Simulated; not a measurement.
BAsH$_{6}$O$_{3}$: several calculations on one system

### Relaxation

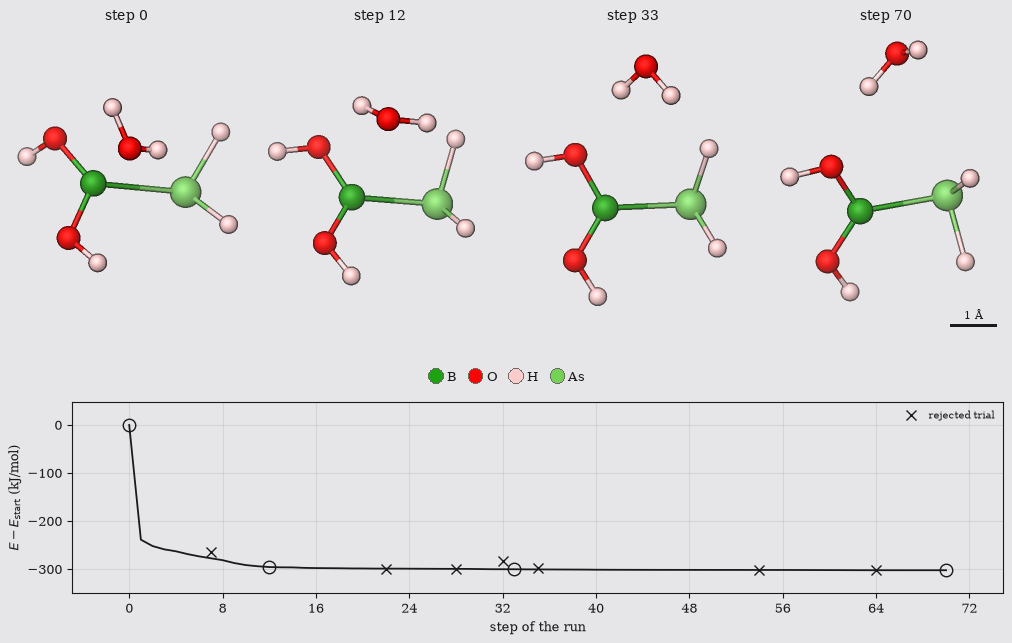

Frames of a relaxation of BAsH6O3 (started from a transition state, displaced along its imaginary mode), marked on the history of the run. A ball-and-stick model, seen at a tilt.

The calculation used RKS PBE0-D4/def2-TZVP. (force threshold 0.005 eV/Å; at most 200 steps)

Describe the path.

Answer. The largest move after the best rigid fit is that of an O atom, 2.29 Å. By element the largest moves are O 2.29 Å, H 2.23 Å, B 0.66 Å, As 0.38 Å. Among the contacts that change: B–O 1.715 → 3.618 Å, As–B 2.361 → 2.054 Å, H–O 0.748 → 0.959 Å, As–H 1.549 → 1.516 Å. Bond angles that change, for instance: B–As–H 107.6° → 94.1°, B–As–H 104.7° → 92.8°, O–B–As 114.3° → 124.1°. Over 63 accepted moves (70 points after the start) the energy falls by 302.1 kJ/mol. Largest force component: 17 eV/Å at the start, 0.0034 eV/Å at the end. The line search rejected the trial steps at points 7, 22, 28, 32, 35, 54, 64 of the run, counted from 0. From step 0 to 12: O and H atoms move most (0.90 Å), energy −295.5 kJ/mol. From step 12 to 33: an O atom moves most (1.18 Å), energy −4.55 kJ/mol. From step 33 to 70: an H atom moves most (1.29 Å), energy −2.03 kJ/mol.

```csv
step,"E − E(0), kJ/mol","largest force component, eV/Å",note
0,0.00,17.4668,
1,-238.58,0.8992,
2,-251.80,0.8498,
3,-258.67,0.9425,
4,-262.71,0.9818,
5,-268.54,0.3864,
6,-273.34,0.6343,
7,-264.86,2.5238,rejected
8,-281.17,0.5076,
9,-287.14,0.4594,
10,-291.43,0.4224,
13,-296.05,0.1372,
16,-297.63,0.0745,
19,-298.37,0.0710,
23,-298.79,0.0329,
26,-299.13,0.2262,
29,-299.35,0.1363,
32,-282.91,2.6818,rejected
35,-297.76,1.2859,rejected
38,-300.71,0.2417,
42,-301.20,0.1088,
45,-301.34,0.0647,
48,-301.41,0.0655,
51,-301.46,0.0702,
54,-301.47,0.1893,rejected
57,-301.63,0.0793,
61,-301.91,0.0905,
64,-302.04,0.1273,rejected
67,-302.11,0.0131,
70,-302.12,0.0034,
```

### Relaxation

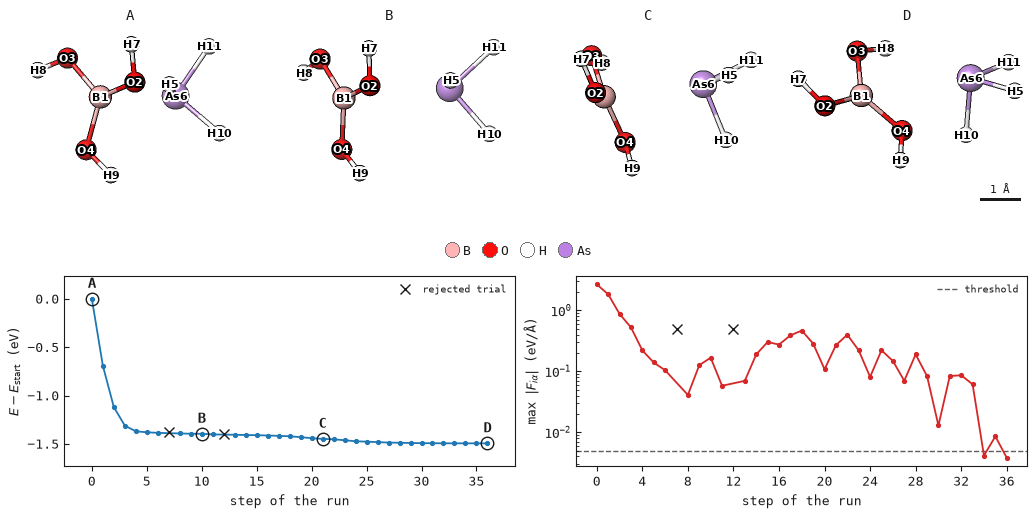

Frames of a relaxation of BAsH$_{6}$O$_{3}$ (started from a transition state, displaced along its imaginary mode), marked on the history of the run. The picture is a ball-and-stick view, seen at a tilt.

Level of theory: RKS PBE0-D4/def2-TZVP. (force threshold 0.005 eV/Å; at most 200 steps)

Q: What happens along the run?

A: The largest move after the best rigid fit is that of H7, 2.95 Å. Largest moves by element: H 2.95 Å, O 2.35 Å, B 0.71 Å, As 0.67 Å. Among the contacts that change: B1–As6 2.675 → 3.862 Å, H5–As6 1.629 → 1.516 Å, B1–O4 1.396 → 1.371 Å, O4–H9 0.938 → 0.960 Å. Among the angles between lasting bonds that change: H5–As6–H11 80.7° → 93.6°, H5–As6–H10 84.4° → 93.6°, B1–O3–H8 116.2° → 112.4°. After 34 accepted moves (36 points after the start) the energy has fallen by 1.494 eV. The largest force component goes from 2.7 to 0.0038 eV/Å. The line search rejected the trial steps at points 7, 12 of the run, counted from 0. The forces were under the threshold at step 34 (counted from 0), but the run went on from there. From step 0 to 10: H11 moves most (0.90 Å), energy −1.396 eV. From step 10 to 21: H7 moves most (1.30 Å), energy −0.053 eV. From step 21 to 36: H7 moves most (1.11 Å), energy −0.046 eV.

```json
{"step": "0", "E − E(0), eV": "0.0000", "largest force component, eV/Å": "2.6714", "note": ""}
{"step": "1", "E − E(0), eV": "-0.6911", "largest force component, eV/Å": "1.8378", "note": ""}
{"step": "2", "E − E(0), eV": "-1.1194", "largest force component, eV/Å": "0.8746", "note": ""}
{"step": "3", "E − E(0), eV": "-1.3109", "largest force component, eV/Å": "0.5264", "note": ""}
{"step": "4", "E − E(0), eV": "-1.3698", "largest force component, eV/Å": "0.2207", "note": ""}
{"step": "5", "E − E(0), eV": "-1.3798", "largest force component, eV/Å": "0.1396", "note": ""}
{"step": "6", "E − E(0), eV": "-1.3858", "largest force component, eV/Å": "0.1040", "note": ""}
{"step": "7", "E − E(0), eV": "-1.3817", "largest force component, eV/Å": "0.4873", "note": "rejected"}
{"step": "8", "E − E(0), eV": "-1.3919", "largest force component, eV/Å": "0.0410", "note": ""}
{"step": "9", "E − E(0), eV": "-1.3949", "largest force component, eV/Å": "0.1261", "note": ""}
{"step": "10", "E − E(0), eV": "-1.3956", "largest force component, eV/Å": "0.1673", "note": ""}
{"step": "11", "E − E(0), eV": "-1.4020", "largest force component, eV/Å": "0.0579", "note": ""}
{"step": "13", "E − E(0), eV": "-1.4055", "largest force component, eV/Å": "0.0698", "note": ""}
{"step": "14", "E − E(0), eV": "-1.4080", "largest force component, eV/Å": "0.1894", "note": ""}
{"step": "15", "E − E(0), eV": "-1.4098", "largest force component, eV/Å": "0.3029", "note": ""}
{"step": "17", "E − E(0), eV": "-1.4166", "largest force component, eV/Å": "0.3897", "note": ""}
{"step": "18", "E − E(0), eV": "-1.4213", "largest force component, eV/Å": "0.4669", "note": ""}
{"step": "20", "E − E(0), eV": "-1.4406", "largest force component, eV/Å": "0.1079", "note": ""}
{"step": "21", "E − E(0), eV": "-1.4483", "largest force component, eV/Å": "0.2691", "note": ""}
{"step": "22", "E − E(0), eV": "-1.4524", "largest force component, eV/Å": "0.3989", "note": ""}
{"step": "24", "E − E(0), eV": "-1.4727", "largest force component, eV/Å": "0.0809", "note": ""}
{"step": "25", "E − E(0), eV": "-1.4769", "largest force component, eV/Å": "0.2217", "note": ""}
{"step": "26", "E − E(0), eV": "-1.4816", "largest force component, eV/Å": "0.1480", "note": ""}
{"step": "28", "E − E(0), eV": "-1.4882", "largest force component, eV/Å": "0.1892", "note": ""}
{"step": "29", "E − E(0), eV": "-1.4908", "largest force component, eV/Å": "0.0835", "note": ""}
{"step": "31", "E − E(0), eV": "-1.4932", "largest force component, eV/Å": "0.0838", "note": ""}
{"step": "32", "E − E(0), eV": "-1.4935", "largest force component, eV/Å": "0.0861", "note": ""}
{"step": "33", "E − E(0), eV": "-1.4940", "largest force component, eV/Å": "0.0612", "note": ""}
{"step": "35", "E − E(0), eV": "-1.4943", "largest force component, eV/Å": "0.0086", "note": ""}
{"step": "36", "E − E(0), eV": "-1.4943", "largest force component, eV/Å": "0.0038", "note": ""}
```

### Reaction

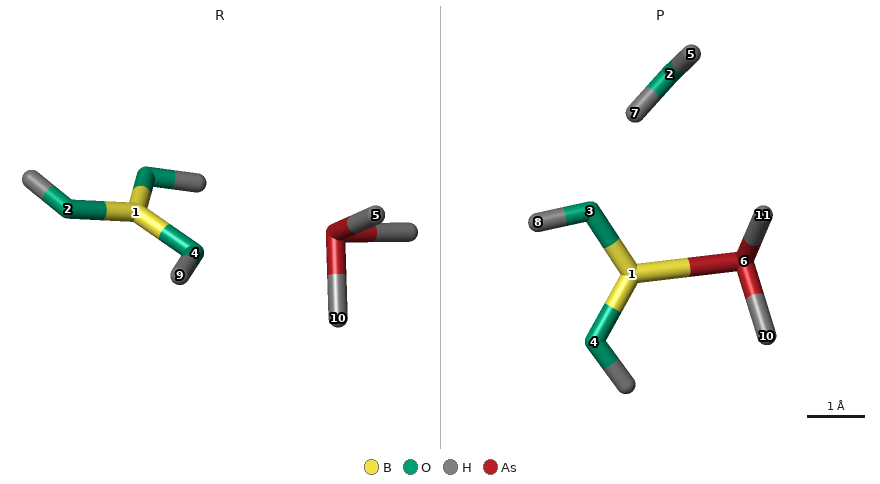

Reactant (R) and product (P) of one elementary step of BAsH6O3. A stick model, seen at a tilt.

Stationary points at PBE0-D4/def2-TZVP, single-point energies with CCSD(T)/CBS, r2SCAN-D4, B3LYP-D4, PBE-D4, BHLYP-D4, SPW92 (LDA) (def2-TZVPP where no basis is named). The energies are electronic, without zero-point or thermal terms, and both ends are the minima reached downhill from the saddle, with any fragments still in contact. CCSD(T)/CBS stands for a frozen-core estimate: MP2 correlation extrapolated from def2-TZVPP and def2-QZVPP, CCSD(T) minus MP2 from the smaller set.

R:
```xyz
11

B     0.8555    0.9850   -0.8612
O     1.3895    1.8508   -1.7754
O     1.5746    0.6070    0.2308
O    -0.4130    0.5028   -1.0591
H    -2.2187   -0.6579    1.5302
As   -0.9362   -1.4658    1.5264
H     2.2790    2.1208   -1.5369
H     1.0876   -0.0058    0.7976
H    -0.8039    0.8478   -1.8648
H    -1.3964   -2.3701    0.4004
H    -1.4183   -2.4144    2.6121
```

P:
```xyz
11

B     0.2422   -0.4546   -0.8301
O     0.6657    1.4609    2.2104
O     0.8254    0.7555   -0.5898
O     0.5360   -1.0650   -2.0099
H    -0.0481    2.0972    2.2833
As   -0.9009   -1.3011    0.6516
H     0.8334    1.3793    1.2630
H     1.3988    1.0350   -1.3125
H     0.0836   -1.8988   -2.1482
H    -1.8641   -1.9352   -0.3490
H    -1.7722   -0.0731    0.8314
```

Question: Predict the saddle point between them and the barrier.

Answer: Counted by bonded pieces, R holds AsH₃ + BH₃O₃ and P holds BAsH₄O₂ + H₂O. From R over the saddle to P, bonds form: B1–As6 (3.86 → 2.52 → 2.05 Å), O2–H5 (5.50 → 1.14 → 0.96 Å). Bonds break: B1–O2 (1.37 → 1.54 → 3.62 Å), H5–As6 (1.52 → 1.99 → 3.86 Å). The saddle has one imaginary mode, 1021i cm⁻¹. With CCSD(T)/CBS the barrier is 232.7 kJ/mol from R and 124.0 kJ/mol from P, and P lies 108.8 kJ/mol above R.

```tsv
level	barrier from R (kJ/mol)	barrier from P (kJ/mol)	P less R (kJ/mol)
CCSD(T)/CBS	232.7	124.0	108.8
r2SCAN-D4	210.8	96.5	114.2
B3LYP-D4	232.8	116.9	115.9
PBE-D4	194.9	91.9	103.0
BHLYP-D4	255.4	131.2	124.2
SPW92 (LDA)	166.7	56.1	110.6
```

Against CCSD(T)/CBS, B3LYP-D4 comes closest on the barrier from R (+0.1 kJ/mol) and SPW92 (LDA) misses most (−66.0 kJ/mol).

Saddle geometry:

```xyz
11

B     0.5635    0.2214   -0.5056
O    -0.3043    1.3678    0.0387
O     1.8226    0.2902    0.0272
O     0.3654   -0.1375   -1.8098
H    -0.7576    0.4870    0.5982
As   -0.7071   -1.4856    0.8392
H     0.2293    1.9075    0.6421
H     2.4496   -0.2715   -0.4339
H    -0.5484   -0.1096   -2.0988
H    -2.1757   -1.3282    0.4569
H    -0.9375   -0.9415    2.2459
```

The saddle point in the same view, with dashed sticks for the bonds that form or break:

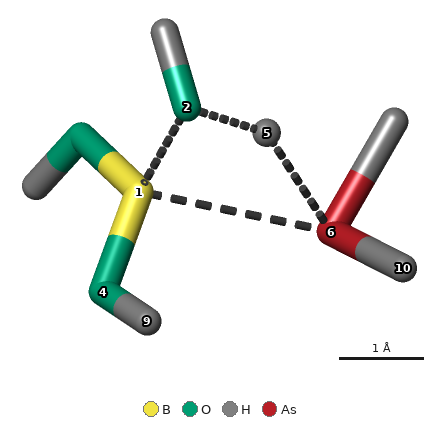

Limits of the set-up: the start holds two separate molecules, 2.6 Å apart at their closest, whose relative position is a soft coordinate.

Run times: 20 of the runs behind this (inputs of 11 atoms) took 0.85 s to 2.5 min of wall time each (median 1.9 s), on 8 threads of Arm Neoverse V1. Of these: PBE-D4/def2-TZVPP (3 runs), 1.3 to 1.4 s each; BHLYP-D4/def2-TZVPP (3 runs), 1.8 to 2 s each; B3LYP-D4/def2-TZVPP (3 runs), 1.8 to 1.9 s each; r2SCAN-D4/def2-TZVPP (3 runs), 2.8 to 3 s each; PBE0-D4/def2-TZVP vibrational analysis (3 runs), 1.7 to 1.9 min each; PBE0-D4/def2-TZVP (2 runs), 78 s to 2.5 min each. Launch command: `dft run in.yaml --threads 8 --pin off --events-out ev --progress --plain --max-ram 19148MiB`. This isn't a like-for-like benchmark. The hosts were shared with other jobs. The program was a development build.
